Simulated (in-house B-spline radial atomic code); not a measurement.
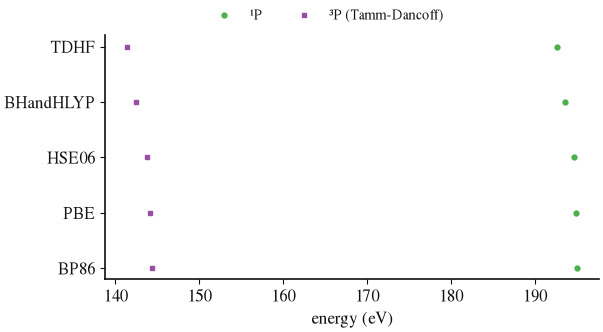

System: Sb³³⁺ in [Ne] 3s2 3p6. All runs are linear response, non-relativistic, without spin-orbit coupling, computed with an in-house B-spline radial code. The plot shows the lowest ¹P (full response) and ³P (Tamm-Dancoff) excitations, 3p→3d, by BHandHLYP, BP86, HSE06, PBE and TDHF.

How far do the methods spread?

Answer. The ¹P energy runs from 192.7 eV (TDHF) to 195.0 eV (BP86), the ³P energy from 141.4 eV (TDHF) to 144.4 eV (BP86). The gap between the two (full singlet less Tamm-Dancoff triplet) is smallest for BP86 (50.6 eV) and largest for TDHF (51.3 eV).

Timing: 5 timed runs behind this took 0.4 to 1.1 s of wall time each (median 0.6 s), on one thread of Intel Xeon Platinum 8259CL (Skylake/Cascade Lake). The hosts were shared with other jobs, which can slow a run.
